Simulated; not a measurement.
# Molecular dynamics, with input and output: TiNH2Cl3 (part 1 of 4)

The run: molecular dynamics of TiNH2Cl3. Method and program: RKS PBE/def2-SVP.

It belongs to a series of runs on one base structure; here: dynamics from the start. Figures and captions count atoms from 1; the log counts them from 0 in places.

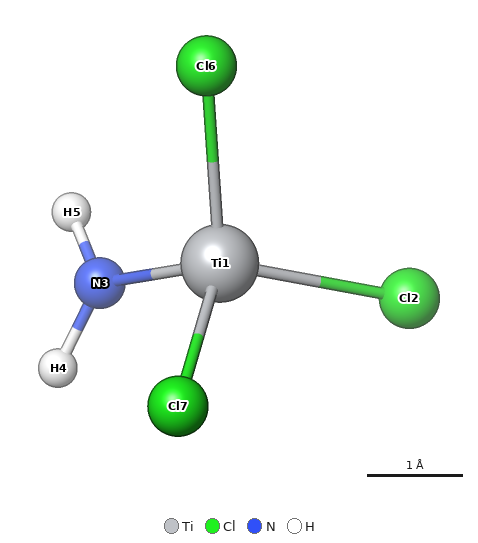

Fig. 1: The input geometry (ball-and-stick view, seen at a tilt; atoms are numbered from 1 in the order of the input). Sticks mark near contacts.

Input file
```yaml
crystal:
  periodic: [false, false, false]
  atoms:
    - { symbol: Ti, position_ang: [0.01411, -7.0e-05, -0.023748] }
    - { symbol: Cl, position_ang: [0.061609, 0.000242, 2.180164] }
    - { symbol: "N", position_ang: [1.750133, -2.3e-05, -0.651076] }
    - { symbol: H, position_ang: [2.306059, -0.847617, -0.818019] }
    - { symbol: H, position_ang: [2.308447, 0.847305, -0.811271] }
    - { symbol: Cl, position_ang: [-0.923049, 1.846852, -0.747228] }
    - { symbol: Cl, position_ang: [-0.922709, -1.846687, -0.748123] }
basis:
  gaussian: { orbitals: def2-SVP }
hamiltonian:
  xc: pbe
md:
  timestep: 0.25
  n_steps: 250
  ensemble: nve
  temperature: 2000.0
  initial_velocities: maxwell_boltzmann
  seed: 817414
```

Run on 4 threads of Arm Neoverse V1, 24 GiB of memory available, shared host.

Launch command:
```bash
dft run input.yaml --threads 4 --pin off --max-ram 5120MiB --backend cpu --events-out ev --progress --plain --runs-dir out
```

Output
```
Engine: dft, aarch64-unknown-linux-gnu
Functional definition: PBE
  parameter kappa = 0.804
  parameter beta = 0.06672455060314922
  exchange = pbe_x(kappa = kappa, mu = beta*pi^2/3)
  correlation = pbe_c(beta = beta)
1253 factors; their error is unknown
mean field evaluation 1: about -62164.5226 eV, gradient 6.6e1 eV
mean field evaluation 2: about -62072.8596 eV, gradient 1.8e2 eV
mean field evaluation 4: about -62137.8887 eV, gradient 1.4e2 eV
mean field evaluation 8: about -62173.8293 eV, gradient 2.4e-2 eV
mean field -62173.77334834 eV, -2284.8440276544 hartree, gradient 1.7e-5 eV, S^2 0.000000; 0 other end points of the search recorded, 0 dependent functions left out
the calculation of the forces begins
reference -62173.77345222 eV, -2284.8440314720 hartree; 41, 41 occupied and 68, 68 virtual orbitals, 1253 factors
md step     0: t =     0.00 fs  T =  2000.0 K  F+E_penalty+E_count = -62173.77334834 eV  E_kin = 1.292600 eV  conserved = -62172.48074835 eV  (53 SCF iters)
these checks for a lower state are left out or cut short: starts, cluster_reference, orbital_swaps, neighbouring_geometries, increment
1253 factors; their error is unknown
mean field evaluation 16: about -62173.7716 eV, gradient 1.3e-1 eV
mean field -62173.77168554 eV, -2284.8439665476 hartree, gradient 1.9e-5 eV, S^2 0.000000; 0 other end points of the search recorded, 0 dependent functions left out
the calculation of the forces begins
reference -62173.77178943 eV, -2284.8439703655 hartree; 41, 41 occupied and 68, 68 virtual orbitals, 1253 factors
md step     1: t =     0.25 fs  T =  1997.5 K  F+E_penalty+E_count = -62173.77168554 eV  E_kin = 1.290984 eV  conserved = -62172.48070159 eV  (33 SCF iters)
[... from here on the SCF iterations and repeated set-up lines of each step are left out, up to the last step ...]
md step     2: t =     0.50 fs  T =  1990.5 K  F+E_penalty+E_count = -62173.76712512 eV  E_kin = 1.286491 eV  conserved = -62172.48063413 eV  (33 SCF iters)
md step     3: t =     0.75 fs  T =  1980.5 K  F+E_penalty+E_count = -62173.76058022 eV  E_kin = 1.280026 eV  conserved = -62172.48055463 eV  (33 SCF iters)
md step     4: t =     1.00 fs  T =  1969.2 K  F+E_penalty+E_count = -62173.75316066 eV  E_kin = 1.272687 eV  conserved = -62172.48047387 eV  (32 SCF iters)
md step     5: t =     1.25 fs  T =  1958.2 K  F+E_penalty+E_count = -62173.74600995 eV  E_kin = 1.265605 eV  conserved = -62172.48040447 eV  (31 SCF iters)
md step     6: t =     1.50 fs  T =  1949.2 K  F+E_penalty+E_count = -62173.74011918 eV  E_kin = 1.259761 eV  conserved = -62172.48035790 eV  (33 SCF iters)
md step     7: t =     1.75 fs  T =  1943.1 K  F+E_penalty+E_count = -62173.73615815 eV  E_kin = 1.255816 eV  conserved = -62172.48034188 eV  (33 SCF iters)
md step     8: t =     2.00 fs  T =  1940.3 K  F+E_penalty+E_count = -62173.73436160 eV  E_kin = 1.254003 eV  conserved = -62172.48035851 eV  (31 SCF iters)
md step     9: t =     2.25 fs  T =  1940.4 K  F+E_penalty+E_count = -62173.73449786 eV  E_kin = 1.254094 eV  conserved = -62172.48040376 eV  (32 SCF iters)
md step    10: t =     2.50 fs  T =  1942.5 K  F+E_penalty+E_count = -62173.73592664 eV  E_kin = 1.255458 eV  conserved = -62172.48046857 eV  (33 SCF iters)
md step    11: t =     2.75 fs  T =  1945.2 K  F+E_penalty+E_count = -62173.73773029 eV  E_kin = 1.257189 eV  conserved = -62172.48054147 eV  (32 SCF iters)
md step    12: t =     3.00 fs  T =  1946.9 K  F+E_penalty+E_count = -62173.73888388 eV  E_kin = 1.258273 eV  conserved = -62172.48061068 eV  (32 SCF iters)
md step    13: t =     3.25 fs  T =  1946.1 K  F+E_penalty+E_count = -62173.73842757 eV  E_kin = 1.257761 eV  conserved = -62172.48066685 eV  (32 SCF iters)
md step    14: t =     3.50 fs  T =  1941.7 K  F+E_penalty+E_count = -62173.73560645 eV  E_kin = 1.254903 eV  conserved = -62172.48070361 eV  (32 SCF iters)
md step    15: t =     3.75 fs  T =  1932.9 K  F+E_penalty+E_count = -62173.72996092 eV  E_kin = 1.249242 eV  conserved = -62172.48071872 eV  (31 SCF iters)
md step    16: t =     4.00 fs  T =  1919.6 K  F+E_penalty+E_count = -62173.72136043 eV  E_kin = 1.240647 eV  conserved = -62172.48071334 eV  (32 SCF iters)
md step    17: t =     4.25 fs  T =  1902.1 K  F+E_penalty+E_count = -62173.70998848 eV  E_kin = 1.229298 eV  conserved = -62172.48069056 eV  (33 SCF iters)
md step    18: t =     4.50 fs  T =  1880.9 K  F+E_penalty+E_count = -62173.69629405 eV  E_kin = 1.215639 eV  conserved = -62172.48065478 eV  (33 SCF iters)
md step    19: t =     4.75 fs  T =  1857.2 K  F+E_penalty+E_count = -62173.68092343 eV  E_kin = 1.200313 eV  conserved = -62172.48061078 eV  (32 SCF iters)
md step    20: t =     5.00 fs  T =  1832.1 K  F+E_penalty+E_count = -62173.66464613 eV  E_kin = 1.184083 eV  conserved = -62172.48056305 eV  (33 SCF iters)
md step    21: t =     5.25 fs  T =  1806.9 K  F+E_penalty+E_count = -62173.64828408 eV  E_kin = 1.167769 eV  conserved = -62172.48051550 eV  (32 SCF iters)
md step    22: t =     5.50 fs  T =  1782.7 K  F+E_penalty+E_count = -62173.63264943 eV  E_kin = 1.152178 eV  conserved = -62172.48047135 eV  (33 SCF iters)
md step    23: t =     5.75 fs  T =  1760.9 K  F+E_penalty+E_count = -62173.61849299 eV  E_kin = 1.138060 eV  conserved = -62172.48043308 eV  (32 SCF iters)
md step    24: t =     6.00 fs  T =  1742.3 K  F+E_penalty+E_count = -62173.60646319 eV  E_kin = 1.126061 eV  conserved = -62172.48040246 eV  (32 SCF iters)
md step    25: t =     6.25 fs  T =  1727.8 K  F+E_penalty+E_count = -62173.59707502 eV  E_kin = 1.116694 eV  conserved = -62172.48038129 eV  (33 SCF iters)
md step    26: t =     6.50 fs  T =  1718.0 K  F+E_penalty+E_count = -62173.59068524 eV  E_kin = 1.110315 eV  conserved = -62172.48037044 eV  (32 SCF iters)
md step    27: t =     6.75 fs  T =  1713.0 K  F+E_penalty+E_count = -62173.58747600 eV  E_kin = 1.107105 eV  conserved = -62172.48037058 eV  (32 SCF iters)
md step    28: t =     7.00 fs  T =  1712.9 K  F+E_penalty+E_count = -62173.58744358 eV  E_kin = 1.107062 eV  conserved = -62172.48038204 eV  (33 SCF iters)
md step    29: t =     7.25 fs  T =  1717.5 K  F+E_penalty+E_count = -62173.59039355 eV  E_kin = 1.109989 eV  conserved = -62172.48040473 eV  (33 SCF iters)
md step    30: t =     7.50 fs  T =  1726.0 K  F+E_penalty+E_count = -62173.59594305 eV  E_kin = 1.115505 eV  conserved = -62172.48043830 eV  (32 SCF iters)
md step    31: t =     7.75 fs  T =  1737.7 K  F+E_penalty+E_count = -62173.60353038 eV  E_kin = 1.123049 eV  conserved = -62172.48048115 eV  (32 SCF iters)
md step    32: t =     8.00 fs  T =  1751.4 K  F+E_penalty+E_count = -62173.61243689 eV  E_kin = 1.131905 eV  conserved = -62172.48053148 eV  (41 SCF iters)
md step    33: t =     8.25 fs  T =  1765.8 K  F+E_penalty+E_count = -62173.62181915 eV  E_kin = 1.141233 eV  conserved = -62172.48058640 eV  (32 SCF iters)
md step    34: t =     8.50 fs  T =  1779.5 K  F+E_penalty+E_count = -62173.63075635 eV  E_kin = 1.150114 eV  conserved = -62172.48064208 eV  (33 SCF iters)
md step    35: t =     8.75 fs  T =  1791.1 K  F+E_penalty+E_count = -62173.63831242 eV  E_kin = 1.157619 eV  conserved = -62172.48069369 eV  (32 SCF iters)
md step    36: t =     9.00 fs  T =  1799.3 K  F+E_penalty+E_count = -62173.64361294 eV  E_kin = 1.162877 eV  conserved = -62172.48073561 eV  (32 SCF iters)
md step    37: t =     9.25 fs  T =  1802.8 K  F+E_penalty+E_count = -62173.64593303 eV  E_kin = 1.165171 eV  conserved = -62172.48076196 eV  (32 SCF iters)
md step    38: t =     9.50 fs  T =  1801.1 K  F+E_penalty+E_count = -62173.64478885 eV  E_kin = 1.164021 eV  conserved = -62172.48076747 eV  (33 SCF iters)
md step    39: t =     9.75 fs  T =  1793.7 K  F+E_penalty+E_count = -62173.64001989 eV  E_kin = 1.159272 eV  conserved = -62172.48074813 eV  (32 SCF iters)
md step    40: t =    10.00 fs  T =  1781.1 K  F+E_penalty+E_count = -62173.63184736 eV  E_kin = 1.151144 eV  conserved = -62172.48070296 eV  (32 SCF iters)
md step    41: t =    10.25 fs  T =  1764.3 K  F+E_penalty+E_count = -62173.62088873 eV  E_kin = 1.140254 eV  conserved = -62172.48063507 eV  (32 SCF iters)
md step    42: t =    10.50 fs  T =  1744.6 K  F+E_penalty+E_count = -62173.60811261 eV  E_kin = 1.127561 eV  conserved = -62172.48055140 eV  (32 SCF iters)
md step    43: t =    10.75 fs  T =  1724.1 K  F+E_penalty+E_count = -62173.59472945 eV  E_kin = 1.114266 eV  conserved = -62172.48046368 eV  (33 SCF iters)
md step    44: t =    11.00 fs  T =  1704.5 K  F+E_penalty+E_count = -62173.58202036 eV  E_kin = 1.101635 eV  conserved = -62172.48038537 eV  (33 SCF iters)
md step    45: t =    11.25 fs  T =  1687.8 K  F+E_penalty+E_count = -62173.57113465 eV  E_kin = 1.090805 eV  conserved = -62172.48032972 eV  (31 SCF iters)
md step    46: t =    11.50 fs  T =  1675.1 K  F+E_penalty+E_count = -62173.56289251 eV  E_kin = 1.082586 eV  conserved = -62172.48030655 eV  (32 SCF iters)
md step    47: t =    11.75 fs  T =  1666.9 K  F+E_penalty+E_count = -62173.55763895 eV  E_kin = 1.077319 eV  conserved = -62172.48031983 eV  (32 SCF iters)
md step    48: t =    12.00 fs  T =  1663.0 K  F+E_penalty+E_count = -62173.55518496 eV  E_kin = 1.074818 eV  conserved = -62172.48036655 eV  (32 SCF iters)
md step    49: t =    12.25 fs  T =  1662.4 K  F+E_penalty+E_count = -62173.55485062 eV  E_kin = 1.074413 eV  conserved = -62172.48043771 eV  (33 SCF iters)
md step    50: t =    12.50 fs  T =  1663.4 K  F+E_penalty+E_count = -62173.55559826 eV  E_kin = 1.075078 eV  conserved = -62172.48052052 eV  (32 SCF iters)
md step    51: t =    12.75 fs  T =  1664.3 K  F+E_penalty+E_count = -62173.55622197 eV  E_kin = 1.075621 eV  conserved = -62172.48060146 eV  (32 SCF iters)
md step    52: t =    13.00 fs  T =  1663.1 K  F+E_penalty+E_count = -62173.55554907 eV  E_kin = 1.074880 eV  conserved = -62172.48066890 eV  (32 SCF iters)
md step    53: t =    13.25 fs  T =  1658.5 K  F+E_penalty+E_count = -62173.55261349 eV  E_kin = 1.071898 eV  conserved = -62172.48071523 eV  (32 SCF iters)
md step    54: t =    13.50 fs  T =  1649.4 K  F+E_penalty+E_count = -62173.54677310 eV  E_kin = 1.066036 eV  conserved = -62172.48073691 eV  (32 SCF iters)
md step    55: t =    13.75 fs  T =  1635.5 K  F+E_penalty+E_count = -62173.53776341 eV  E_kin = 1.057029 eV  conserved = -62172.48073437 eV  (32 SCF iters)
md step    56: t =    14.00 fs  T =  1616.9 K  F+E_penalty+E_count = -62173.52569210 eV  E_kin = 1.044981 eV  conserved = -62172.48071097 eV  (33 SCF iters)
md step    57: t =    14.25 fs  T =  1594.2 K  F+E_penalty+E_count = -62173.51098903 eV  E_kin = 1.030317 eV  conserved = -62172.48067163 eV  (33 SCF iters)
md step    58: t =    14.50 fs  T =  1568.5 K  F+E_penalty+E_count = -62173.49433001 eV  E_kin = 1.013708 eV  conserved = -62172.48062203 eV  (23 SCF iters)
md step    59: t =    14.75 fs  T =  1541.1 K  F+E_penalty+E_count = -62173.47654955 eV  E_kin = 0.995982 eV  conserved = -62172.48056762 eV  (33 SCF iters)
md step    60: t =    15.00 fs  T =  1513.3 K  F+E_penalty+E_count = -62173.45855540 eV  E_kin = 0.978042 eV  conserved = -62172.48051325 eV  (33 SCF iters)
md step    61: t =    15.25 fs  T =  1486.6 K  F+E_penalty+E_count = -62173.44125188 eV  E_kin = 0.960789 eV  conserved = -62172.48046289 eV  (33 SCF iters)
md step    62: t =    15.50 fs  T =  1462.3 K  F+E_penalty+E_count = -62173.42547579 eV  E_kin = 0.945056 eV  conserved = -62172.48041963 eV  (33 SCF iters)
md step    63: t =    15.75 fs  T =  1441.4 K  F+E_penalty+E_count = -62173.41194582 eV  E_kin = 0.931560 eV  conserved = -62172.48038587 eV  (33 SCF iters)
md step    64: t =    16.00 fs  T =  1424.8 K  F+E_penalty+E_count = -62173.40122446 eV  E_kin = 0.920862 eV  conserved = -62172.48036286 eV  (33 SCF iters)
md step    65: t =    16.25 fs  T =  1413.2 K  F+E_penalty+E_count = -62173.39369312 eV  E_kin = 0.913341 eV  conserved = -62172.48035192 eV  (33 SCF iters)
md step    66: t =    16.50 fs  T =  1406.7 K  F+E_penalty+E_count = -62173.38953544 eV  E_kin = 0.909182 eV  conserved = -62172.48035324 eV  (33 SCF iters)
md step    67: t =    16.75 fs  T =  1405.5 K  F+E_penalty+E_count = -62173.38873178 eV  E_kin = 0.908365 eV  conserved = -62172.48036670 eV  (33 SCF iters)
md step    68: t =    17.00 fs  T =  1409.1 K  F+E_penalty+E_count = -62173.39106109 eV  E_kin = 0.910669 eV  conserved = -62172.48039169 eV  (33 SCF iters)
md step    69: t =    17.25 fs  T =  1416.8 K  F+E_penalty+E_count = -62173.39611115 eV  E_kin = 0.915684 eV  conserved = -62172.48042736 eV  (33 SCF iters)
md step    70: t =    17.50 fs  T =  1427.9 K  F+E_penalty+E_count = -62173.40329579 eV  E_kin = 0.922824 eV  conserved = -62172.48047172 eV  (33 SCF iters)
md step    71: t =    17.75 fs  T =  1441.1 K  F+E_penalty+E_count = -62173.41188279 eV  E_kin = 0.931360 eV  conserved = -62172.48052280 eV  (33 SCF iters)
md step    72: t =    18.00 fs  T =  1455.1 K  F+E_penalty+E_count = -62173.42102932 eV  E_kin = 0.940452 eV  conserved = -62172.48057779 eV  (23 SCF iters)
md step    73: t =    18.25 fs  T =  1468.7 K  F+E_penalty+E_count = -62173.42982910 eV  E_kin = 0.949196 eV  conserved = -62172.48063308 eV  (33 SCF iters)
md step    74: t =    18.50 fs  T =  1480.3 K  F+E_penalty+E_count = -62173.43737074 eV  E_kin = 0.956686 eV  conserved = -62172.48068429 eV  (33 SCF iters)
md step    75: t =    18.75 fs  T =  1488.6 K  F+E_penalty+E_count = -62173.44280745 eV  E_kin = 0.962081 eV  conserved = -62172.48072658 eV  (33 SCF iters)
md step    76: t =    19.00 fs  T =  1492.6 K  F+E_penalty+E_count = -62173.44543531 eV  E_kin = 0.964681 eV  conserved = -62172.48075469 eV  (33 SCF iters)
md step    77: t =    19.25 fs  T =  1491.6 K  F+E_penalty+E_count = -62173.44477506 eV  E_kin = 0.964011 eV  conserved = -62172.48076360 eV  (33 SCF iters)
md step    78: t =    19.50 fs  T =  1485.2 K  F+E_penalty+E_count = -62173.44064780 eV  E_kin = 0.959898 eV  conserved = -62172.48074971 eV  (33 SCF iters)
md step    79: t =    19.75 fs  T =  1473.8 K  F+E_penalty+E_count = -62173.43323009 eV  E_kin = 0.952518 eV  conserved = -62172.48071164 eV  (33 SCF iters)
md step    80: t =    20.00 fs  T =  1458.2 K  F+E_penalty+E_count = -62173.42307341 eV  E_kin = 0.942422 eV  conserved = -62172.48065139 eV  (33 SCF iters)
md step    81: t =    20.25 fs  T =  1439.7 K  F+E_penalty+E_count = -62173.41107234 eV  E_kin = 0.930498 eV  conserved = -62172.48057467 eV  (33 SCF iters)
md step    82: t =    20.50 fs  T =  1420.2 K  F+E_penalty+E_count = -62173.39837386 eV  E_kin = 0.917883 eV  conserved = -62172.48049115 eV  (33 SCF iters)
md step    83: t =    20.75 fs  T =  1401.5 K  F+E_penalty+E_count = -62173.38622971 eV  E_kin = 0.905817 eV  conserved = -62172.48041301 eV  (33 SCF iters)
md step    84: t =    21.00 fs  T =  1385.5 K  F+E_penalty+E_count = -62173.37581150 eV  E_kin = 0.895459 eV  conserved = -62172.48035282 eV  (33 SCF iters)
md step    85: t =    21.25 fs  T =  1373.5 K  F+E_penalty+E_count = -62173.36802110 eV  E_kin = 0.887701 eV  conserved = -62172.48032058 eV  (33 SCF iters)
md step    86: t =    21.50 fs  T =  1366.3 K  F+E_penalty+E_count = -62173.36333785 eV  E_kin = 0.883016 eV  conserved = -62172.48032168 eV  (23 SCF iters)
md step    87: t =    21.75 fs  T =  1363.7 K  F+E_penalty+E_count = -62173.36173773 eV  E_kin = 0.881382 eV  conserved = -62172.48035524 eV  (33 SCF iters)
md step    88: t =    22.00 fs  T =  1365.1 K  F+E_penalty+E_count = -62173.36270496 eV  E_kin = 0.882291 eV  conserved = -62172.48041442 eV  (33 SCF iters)
md step    89: t =    22.25 fs  T =  1369.1 K  F+E_penalty+E_count = -62173.36533293 eV  E_kin = 0.884844 eV  conserved = -62172.48048848 eV  (33 SCF iters)
md step    90: t =    22.50 fs  T =  1373.9 K  F+E_penalty+E_count = -62173.36848760 eV  E_kin = 0.887923 eV  conserved = -62172.48056479 eV  (33 SCF iters)
md step    91: t =    22.75 fs  T =  1377.6 K  F+E_penalty+E_count = -62173.37099690 eV  E_kin = 0.890365 eV  conserved = -62172.48063203 eV  (33 SCF iters)
md step    92: t =    23.00 fs  T =  1378.8 K  F+E_penalty+E_count = -62173.37182461 eV  E_kin = 0.891143 eV  conserved = -62172.48068155 eV  (33 SCF iters)
md step    93: t =    23.25 fs  T =  1376.3 K  F+E_penalty+E_count = -62173.37020174 eV  E_kin = 0.889493 eV  conserved = -62172.48070889 eV  (33 SCF iters)
md step    94: t =    23.50 fs  T =  1369.3 K  F+E_penalty+E_count = -62173.36569871 eV  E_kin = 0.884985 eV  conserved = -62172.48071334 eV  (33 SCF iters)
md step    95: t =    23.75 fs  T =  1357.8 K  F+E_penalty+E_count = -62173.35823997 eV  E_kin = 0.877543 eV  conserved = -62172.48069710 eV  (33 SCF iters)
md step    96: t =    24.00 fs  T =  1342.1 K  F+E_penalty+E_count = -62173.34807194 eV  E_kin = 0.867407 eV  conserved = -62172.48066463 eV  (33 SCF iters)
md step    97: t =    24.25 fs  T =  1323.0 K  F+E_penalty+E_count = -62173.33569857 eV  E_kin = 0.855078 eV  conserved = -62172.48062105 eV  (33 SCF iters)
md step    98: t =    24.50 fs  T =  1301.6 K  F+E_penalty+E_count = -62173.32180231 eV  E_kin = 0.841230 eV  conserved = -62172.48057198 eV  (33 SCF iters)
md step    99: t =    24.75 fs  T =  1279.0 K  F+E_penalty+E_count = -62173.30716066 eV  E_kin = 0.826639 eV  conserved = -62172.48052174 eV  (33 SCF iters)
md step   100: t =    25.00 fs  T =  1256.5 K  F+E_penalty+E_count = -62173.29257170 eV  E_kin = 0.812097 eV  conserved = -62172.48047462 eV  (23 SCF iters)
md step   101: t =    25.25 fs  T =  1235.3 K  F+E_penalty+E_count = -62173.27878865 eV  E_kin = 0.798355 eV  conserved = -62172.48043375 eV  (33 SCF iters)
md step   102: t =    25.50 fs  T =  1216.3 K  F+E_penalty+E_count = -62173.26646943 eV  E_kin = 0.786068 eV  conserved = -62172.48040135 eV  (33 SCF iters)
md step   103: t =    25.75 fs  T =  1200.3 K  F+E_penalty+E_count = -62173.25613986 eV  E_kin = 0.775761 eV  conserved = -62172.48037886 eV  (33 SCF iters)
md step   104: t =    26.00 fs  T =  1188.0 K  F+E_penalty+E_count = -62173.24816952 eV  E_kin = 0.767802 eV  conserved = -62172.48036704 eV  (33 SCF iters)
md step   105: t =    26.25 fs  T =  1179.6 K  F+E_penalty+E_count = -62173.24275826 eV  E_kin = 0.762392 eV  conserved = -62172.48036591 eV  (33 SCF iters)
md step   106: t =    26.50 fs  T =  1175.2 K  F+E_penalty+E_count = -62173.23993283 eV  E_kin = 0.759557 eV  conserved = -62172.48037583 eV  (33 SCF iters)
md step   107: t =    26.75 fs  T =  1174.6 K  F+E_penalty+E_count = -62173.23954783 eV  E_kin = 0.759152 eV  conserved = -62172.48039571 eV  (33 SCF iters)
md step   108: t =    27.00 fs  T =  1177.3 K  F+E_penalty+E_count = -62173.24129637 eV  E_kin = 0.760871 eV  conserved = -62172.48042493 eV  (33 SCF iters)
md step   109: t =    27.25 fs  T =  1182.5 K  F+E_penalty+E_count = -62173.24472333 eV  E_kin = 0.764261 eV  conserved = -62172.48046237 eV  (33 SCF iters)
md step   110: t =    27.50 fs  T =  1189.4 K  F+E_penalty+E_count = -62173.24924532 eV  E_kin = 0.768739 eV  conserved = -62172.48050640 eV  (33 SCF iters)
md step   111: t =    27.75 fs  T =  1197.0 K  F+E_penalty+E_count = -62173.25417773 eV  E_kin = 0.773623 eV  conserved = -62172.48055493 eV  (34 SCF iters)
md step   112: t =    28.00 fs  T =  1204.0 K  F+E_penalty+E_count = -62173.25876995 eV  E_kin = 0.778165 eV  conserved = -62172.48060525 eV  (34 SCF iters)
md step   113: t =    28.25 fs  T =  1209.3 K  F+E_penalty+E_count = -62173.26225107 eV  E_kin = 0.781597 eV  conserved = -62172.48065381 eV  (34 SCF iters)
md step   114: t =    28.50 fs  T =  1211.8 K  F+E_penalty+E_count = -62173.26388745 eV  E_kin = 0.783191 eV  conserved = -62172.48069629 eV  (23 SCF iters)
md step   115: t =    28.75 fs  T =  1210.5 K  F+E_penalty+E_count = -62173.26305150 eV  E_kin = 0.782324 eV  conserved = -62172.48072777 eV  (34 SCF iters)
md step   116: t =    29.00 fs  T =  1204.6 K  F+E_penalty+E_count = -62173.25929864 eV  E_kin = 0.778555 eV  conserved = -62172.48074315 eV  (34 SCF iters)
md step   117: t =    29.25 fs  T =  1194.0 K  F+E_penalty+E_count = -62173.25244488 eV  E_kin = 0.771707 eV  conserved = -62172.48073781 eV  (34 SCF iters)
md step   118: t =    29.50 fs  T =  1178.9 K  F+E_penalty+E_count = -62173.24263393 eV  E_kin = 0.761925 eV  conserved = -62172.48070920 eV  (34 SCF iters)
```

Run time: the PBE/def2-SVP dynamics run behind this (7 atoms in its input) needed 6.6 min (wall time) on 4 threads of Arm Neoverse V1. The machine was shared, so the time is rough. The program was a development build.
